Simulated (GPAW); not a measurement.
# Ni4 on Cu4 001: parallel and opposed starts, part 2 of 2

Aim: find out whether Ni4 on Cu4 001 carries moments, and which collinear order costs least.

GPAW 26.7.0; PBE; plane waves with GPAW's PAW setups, scalar-relativistic.

So far. Step 2 (Run 1 (ferro ++++)): After 52 cycles the largest moment stands at 0.766 μB.

## (3) Start 2: ferri +++-

An opposed order shows whether the pairs that it reverses prefer unlike signs.

File order2.py:

```python
import json
import numpy as np
from ase import Atoms
from ase.parallel import paropen, parprint
from gpaw import GPAW

atoms = Atoms(['Cu', 'Cu', 'Cu', 'Cu', 'Ni', 'Ni', 'Ni', 'Ni'],
    cell=[[2.556191, 0.0, 0.0],
         [0.0, 2.556191, 0.0],
         [0.0, 0.0, 24.159264]],
    scaled_positions=[[0.0, 0.0, 0.248352],
         [0.5, 0.5, 0.323102],
         [0.0, 0.0, 0.397852],
         [0.5, 0.5, 0.472602],
         [0.0, 0.0, 0.544502],
         [0.5, 0.5, 0.61355],
         [0.0, 0.0, 0.682599],
         [0.5, 0.5, 0.751648]],
    pbc=True,
    magmoms=[0.0, 0.0, 0.0, 0.0, 0.8, 0.8, 0.8, -0.8])
atoms.calc = GPAW(mode={'name': 'pw', 'ecut': 450},
    xc='PBE',
    kpts={'size': (18, 18, 1), 'gamma': True},
    occupations={'name': 'fermi-dirac', 'width': 0.05},
    convergence={'density': 1e-05, 'energy': 1e-05},
    maxiter=200,
    mixer={'name': 'pulay', 'beta': 0.03, 'nmaxold': 8, 'weight': 100},
    symmetry={'tolerance': 1e-4},
    txt='order2.txt')
e = atoms.get_potential_energy(force_consistent=True)
res = {'free_energy': e, 'energy_sigma0': atoms.get_potential_energy(), 'fermi_energy': atoms.calc.get_fermi_level()}
res['moments'] = atoms.get_magnetic_moments().tolist()
res['total'] = atoms.get_magnetic_moment()
parprint('site moments (muB):', np.round(res['moments'], 3))
parprint(f"total moment: {res['total']:.3f} muB")
parprint(f'free energy: {e:.6f} eV')
atoms.calc.write('order2.gpw')
with paropen('results.json', 'w') as f:
    json.dump(res, f)
```

Run with:

```console
$ OMP_NUM_THREADS=1 mpirun -n 4 gpaw python order2.py > order2.log
```

Numbers of over 12 decimals in the logs are rounded to 6 here.

Log:

```text
site moments (muB): [-0.002 -0.002 -0.006 -0.003  0.495  0.664  0.286 -0.459]
total moment: 0.902 muB
free energy: -41.912375 eV

--- order2.txt ---
Input parameters:
  mode=PW(ecut=450),
  convergence={'density': 1e-05, 'energy': 1e-05},
  kpts=MonkhorstPack(size=(18, 18, 1), gamma=True),
  maxiter=200,
  mixer=Pulay(name='pulay', nmaxold=8, beta=0.03, weight=100, sigma=0.015, g_ss=None),
  occupations=Occupations(name='fermi-dirac', width=0.05),
  symmetry=Symmetry(tolerance=0.0001),
  xc=XC(name='PBE')

Diagonalizing LCAO Hamiltonian
Converting LCAO to pw mode
   .-----.
  /|     |
 * |     |
 | |     |
 | |     |
 | |     |
 | |     |
 | |     |
 | | Ni  |
 | |     |
 | |     |
 | |     |
 Ni|     |
 | | Ni  |
 | |     |
 | |     |
 Ni|     |
 | | Cu  |
 | |     |
 | |     |
 Cu|     |
 | | Cu  |
 | |     |
 | |     |
 | |     |
 Cu|     |
 | |     |
 | |     |
 | |     |
 | |     |
 | .-----.
 |/     /
 *-----*

Atoms  # Å, Bohr magnetons
|   | symbol |        x |        y |         z |    initial magnetic moments |
|---|--------|----------|----------|-----------|-----------------------------|
| 0 |     Cu | 0.000000 | 0.000000 |  6.000002 | ( 0.0000,  0.0000,  0.0000) |
| 1 |     Cu | 1.278096 | 1.278096 |  7.805907 | ( 0.0000,  0.0000,  0.0000) |
| 2 |     Cu | 0.000000 | 0.000000 |  9.611812 | ( 0.0000,  0.0000,  0.0000) |
| 3 |     Cu | 1.278096 | 1.278096 | 11.417716 | ( 0.0000,  0.0000,  0.0000) |
| 4 |     Ni | 0.000000 | 0.000000 | 13.154768 | ( 0.0000,  0.0000,  0.8000) |
| 5 |     Ni | 1.278096 | 1.278096 | 14.822916 | ( 0.0000,  0.0000,  0.8000) |
| 6 |     Ni | 0.000000 | 0.000000 | 16.491089 | ( 0.0000,  0.0000,  0.8000) |
| 7 |     Ni | 1.278096 | 1.278096 | 18.159262 | ( 0.0000,  0.0000, -0.8000) |

Unit cell  # Å
| periodic |        x |        y |         z |   lengths |    angles |
|----------|----------|----------|-----------|-----------|-----------|
|      yes | 2.556191 | 0.000000 |  0.000000 |  2.556191 | 90.000000 |
|      yes | 0.000000 | 2.556191 |  0.000000 |  2.556191 | 90.000000 |
|      yes | 0.000000 | 0.000000 | 24.159264 | 24.159264 | 90.000000 |

Number of symmetries: 8

BZ-sampling:
  Number of BZ points: 324
  Number of IBZ points: 55

  Monkhorst-Pack size: [18, 18, 1]
  Monkhorst-Pack shift: [0.027778, 0.027778, 0.0]

Plane wave coefficients: 3467
Cutoff: 450.000000 eV

Spin-components: 2 (collinear spins)
Bands:           70
Projectors:      48
Spin-degeneracy: 1
Datatype:        complex128

Parallelization:
  kpt:    4
  domain: 1
  band:   1

Density:
  Valence electrons: 108.0
  Components: 2
  Grid points: [ 14  14 120]
  Charge: 0.0  # |e|

Potential:
  Grid points: [ 14  14 120]

[... setups left out ...]
Reference energy: -345557.801154  # eV

eigensolver:
  PPCG
  Converge bands: occupied
  niter=2

density mixing:
  Pulay-Mixer
  Linear mixing parameters: 0.03
  Old densities: 8
  Fourier metric: weight=100, sigma=0.015

occupation numbers:
  Fermi-Dirac:
    width: 0.0500  # eV

poisson solver:
  ecut: 3600.000000  # eV

xc functional:
  name: PBE with 2 nearest neighbor stencil

convergence criteria:
- Maximum integral of absolute [dens]ity change: 1e-05 electrons / valence electron
- Maximum [total energy] change in last 3 cyles: 1e-05 eV / valence electron
- Maximum integral of absolute [eigenst]ate change: 4e-08 eV^2 / valence electron
maximum number of iterations: 200

SCF iterations
|iter     |      energy | eigst |  dens |  magmom |
|---------|-------------|-------|-------|---------|
|iter:   1|       0s |  -63.695030 | +0.48 |       |  +1.6014|
|iter:   2|      10s | -130.665187 | +0.72 | -0.74 |  +1.5564|
|iter:   3|      20s |  -49.083011 | -0.07 | -0.59 |  +1.5480|
|iter:   4|      30s |  -43.954550 | -1.07 | -0.97 |  +1.5613|
|iter:   5|      40s |  -43.117625 | -1.84 | -1.15 |  +1.5736|
|iter:   6|      49s |  -42.644878 | -2.24 | -1.23 |  +1.5432|
|iter:   7|      59s |  -42.199372 | -2.35 | -1.30 |  +1.5326|
|iter:   8|      68s |  -41.873658 | -1.79 | -1.43 |  +1.4843|
|iter:   9|      78s |  -41.854959 | -2.28 | -1.56 |  +1.4555|
|iter:  10|      87s |  -41.862061 | -2.93 | -1.58 |  +1.4302|
[... 74 iterations left out ...]
|iter:  85|     701s |  -41.868831c| -7.71c| -4.62 |  +0.9036|
|iter:  86|     706s |  -41.868831c| -8.07c| -4.77 |  +0.9034|
|iter:  87|     710s |  -41.868833c| -7.97c| -4.82 |  +0.9031|
|iter:  88|     715s |  -41.868835c| -8.37c| -4.87 |  +0.9028|
|iter:  89|     720s |  -41.868836c| -8.40c| -4.89 |  +0.9027|
|iter:  90|     725s |  -41.868838c| -8.22c| -4.90 |  +0.9025|
|iter:  91|     729s |  -41.868838c| -8.58c| -4.93 |  +0.9026|
|iter:  92|     734s |  -41.868839c| -8.64c| -4.96 |  +0.9026|
|iter:  93|     738s |  -41.868839c| -8.45c| -4.98 |  +0.9024|
|iter:  94|     743s |  -41.868839c| -8.61c| -5.02c|  +0.9023|

Converged in 94 steps
Energy contributions relative to reference atoms: (reference = -345557.801154)

Energy contributions:
  Kinetic:         -26.012283
  Coulomb:          21.927957
  Zero:              0.973170
  External:          0.000000
  Xc:              -38.714146
  Entropy:          -0.087072
  Spinorbit:         0.000000
  ----------------------------
  Free energy:     -41.912375
  Extrapolated:    -41.868839

dipole moment: (-21.549803, -21.549803, -0.040606)  # |e|*Ang

Total magnetic moment: (0.000000, 0.000000, 0.902320)

Local magnetic moments
|        x |        y |         z |
|----------|----------|-----------|
| 0.000000 | 0.000000 | -0.001503 |  # Cu   0
| 0.000000 | 0.000000 | -0.001836 |  # Cu   1
| 0.000000 | 0.000000 | -0.005912 |  # Cu   2
| 0.000000 | 0.000000 | -0.003416 |  # Cu   3
| 0.000000 | 0.000000 |  0.495318 |  # Ni   4
| 0.000000 | 0.000000 |  0.663933 |  # Ni   5
| 0.000000 | 0.000000 |  0.286371 |  # Ni   6
| 0.000000 | 0.000000 | -0.458794 |  # Ni   7

Fermi level: 2.762
Eigenvalues  # (at kpt = [-0.000, -0.000, 0.000])
| band index |      eig [eV] | occ [0-1] |      eig [eV] | occ [0-1] |
|------------|---------------|-----------|---------------|-----------|
|          0 |       -61.329 |     1.000 |       -60.642 |     1.000 |
|        ... |               |           |               |           |
|         48 |         1.597 |     1.000 |         1.842 |     1.000 |
|         49 |         1.641 |     1.000 |         1.906 |     1.000 |
|         50 |         1.998 |     1.000 |         2.150 |     1.000 |
|         51 |         2.013 |     1.000 |         2.193 |     1.000 |
|         52 |         2.046 |     1.000 |         2.303 |     1.000 |
|         53 |         2.046 |     1.000 |         2.303 |     1.000 |
|         54 |         2.231 |     1.000 |         2.515 |     0.993 |
|         55 |         2.710 |     0.735 |         2.756 |     0.530 |
|         56 |         2.771 |     0.452 |         2.768 |     0.467 |
|         57 |         2.771 |     0.452 |         2.929 |     0.034 |
|         58 |         2.824 |     0.224 |         2.929 |     0.034 |
|         59 |         3.775 |     0.000 |         3.804 |     0.000 |
|         60 |         5.144 |     0.000 |         5.128 |     0.000 |
|         61 |         7.233 |     0.000 |         7.236 |     0.000 |
|         62 |         7.971 |     0.000 |         7.990 |     0.000 |
|         63 |         9.786 |     0.000 |         9.788 |     0.000 |
|        ... |               |           |               |           |
|         69 |        17.076 |     0.000 |        17.082 |     0.000 |

No gap
No difference between direct/indirect transitions
```

Wall time 13 min (4 MPI ranks of Arm Neoverse V2, shared host); peak memory 1.3 GiB; 51 min of CPU time.

Spin moment in the augmentation sphere by atom:

| atom | spin moment in the augmentation sphere (μB) |
| --- | --- |
| Cu1 | -0.002 |
| Cu2 | -0.002 |
| Cu3 | -0.006 |
| Cu4 | -0.003 |
| Ni5 | 0.495 |
| Ni6 | 0.664 |
| Ni7 | 0.286 |
| Ni8 | -0.459 |

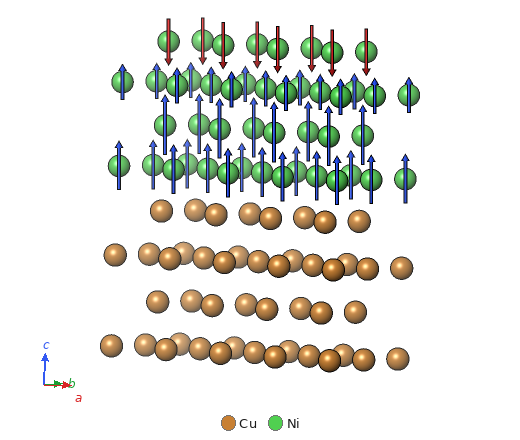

Spin moment in the augmentation sphere as arrows, the longest 0.664 μB. Up and down stand for the sign. Arrows give size and sign along the axis of quantisation, drawn up and down the page. Each arrow also spans its atom, so small moments look longer than they are. The two directions have two colours. 4×2×1 cells are drawn. Some periodic images of atoms are drawn too.

Numbers from this step:

| Property | Result |
| --- | --- |
| magnetization | 0.9023 μB |
| final state | ferrimagnetic |

It lies 30.9 meV a seeded atom over the first start, and its largest moment is 0.664 μB against 0.766 μB.

## (4) Ranking

These are free energies at a smearing of 0.05 eV, so its entropy term is in the differences. They are divided by the number of seeded atoms, so that cells of unlike size compare.

Orders:

| start | final state | typed order kept | energy over the lowest (meV a seeded atom) | largest site moment (μB) | net moment (μB a primitive cell) | mesh matched | CPU time (s) |
| --- | --- | --- | --- | --- | --- | --- | --- |
| ferro ++++ | ferromagnetic | yes | 0 | 0.7663 | 2.424 | yes | 1913 |
| ferri +++- | ferrimagnetic | yes | 30.86 | 0.6639 | 0.9023 | yes | 3045 |

## (5) Results

```json
{
 "lowest state found": "ferromagnetic (typed ferro ++++)",
 "largest site moment": "0.766 μB",
 "next state": "ferrimagnetic, 30.9 meV a seeded atom higher"
}
```

**Reading.** The lowest state found is ferromagnetic, reached from the start ferro ++++, with moments up to 0.766 μB. The next state costs 31 meV a seeded atom. Only 2 starts are shown; other collinear patterns, canted and longer-period orders are not.

[Logs and program files are shortened in this print: banners, set-up blocks, solver, clock and traceback lines can be left out without a mark of their own.]

[Logs are printed without paths, hosts, clocks, repeated set-up lines and the standing remarks that a program may print on its own settings, such as how far it seeks lower states.]

[Hosts, paths, dates, database ids (printed as entryN), source tags and the programs' standing remarks are cut or masked in the printed files.]

[Where a cell is said to come from a database of computed structures, the database is the Materials Project.]
